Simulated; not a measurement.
COSi₂ (SMILES O=[Si]=C=[Si])

| atom | x (Å) | y (Å) | z (Å) |
| --- | --- | --- | --- |
| C | 0.1931 | -0.8491 | -0.0840 |
| O | -0.0718 | 2.0309 | 1.2304 |
| Si | 0.3231 | -2.3454 | -0.8084 |
| Si | 0.0542 | 0.6594 | 0.6034 |

Geometry: B3LYP-D4/def2-TZVP.

All numbers below come from isolated molecule in a Gaussian basis; Kohn-Sham density functional theory, functional PBE0.

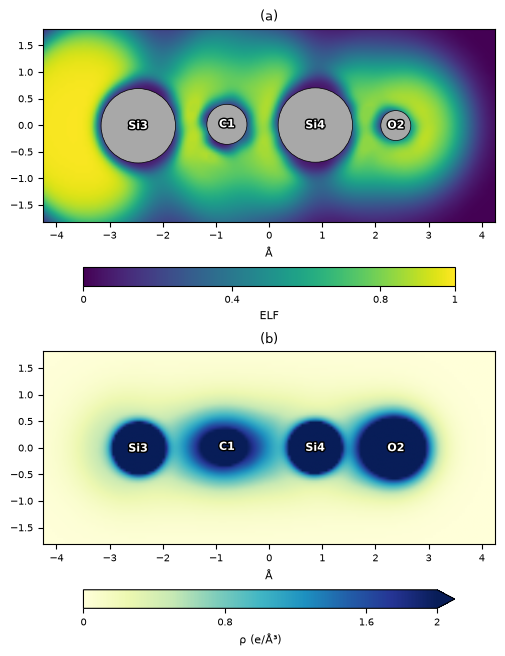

Figure 1. (a) electron localisation function; (b) electron density on a plane that holds the molecular axis. Grey discs cover the atomic cores in the ELF map.

> What does the map show?

The plane passes through C, O and Si nuclei.
Si–O (1.51 Å): ρ at the midpoint is about 1.5 e/Å³; the ELF peaks at about 0.80 between the atoms (a polar covalent bond).
C–Si (1.66 Å): the density is about 1.2 e/Å³ at the midpoint; the ELF peaks at about 0.85 between the atoms: a covalent bond.
The ELF also peaks beside O2 and Si3, away from the bonds: lone-pair regions.

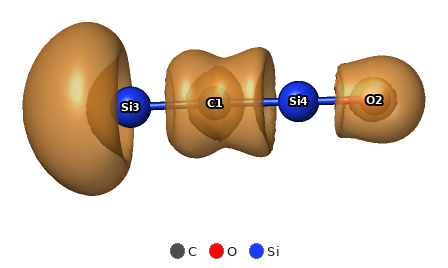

Figure 2. Isosurface of the electron localisation function at 0.75 (orange), seen from one side. Only the valence region is drawn (cores and ρ < 0.01 e/Å³ removed).

> What do the ELF domains correspond to?

The surface consists of one region on C in which the atom's valence shell and bonds are merged, one lobe on Si, pointing away from the bonds (lone pairs) and one region wrapped around O (its lone pairs, merged into a ring or cap).

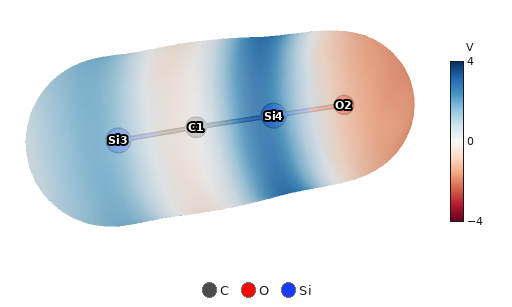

Figure 3. The molecular electrostatic potential painted on the density surface at 0.004 e/bohr³, seen at a tilt; the colour scale runs from red (negative) to blue (positive).

> Where is the surface potential most negative and most positive?

The most negative region (about −1.8 V) lies over O2, the most positive (about +3.0 V) over Si4. O2 is a likely acceptor of a hydrogen bond.

> How polar is the molecule by this calculation?

Its dipole moment is 2.97 D.

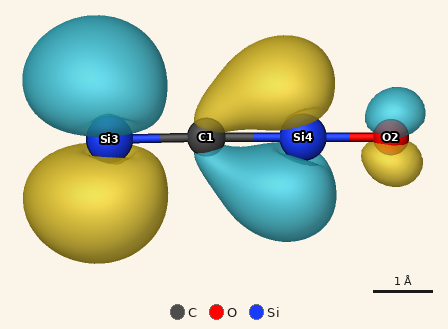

Figure 4. The LUMO at ±0.1 Å⁻³ᐟ² (yellow and cyan are the two phases), seen from one side.

> What is the character of this orbital?

Its weight (Hirshfeld) is mainly on Si3 (about 60 %), Si4 (about 25 %) and C1 (about 10 %). It is one of a degenerate set, so its orientation is arbitrary. Its energy is −2.62 eV.

Timing: the run behind this (4 atoms in its input) took 3.3 s (wall time) on 2 threads of Arm Neoverse V1. Launch command: `dft run input.yaml --threads 2 --pin off --max-ram 4350MiB --events-out events.jsonl --progress --plain --runs-dir runs`. The host was shared, so the time is rough. The program was a development build.
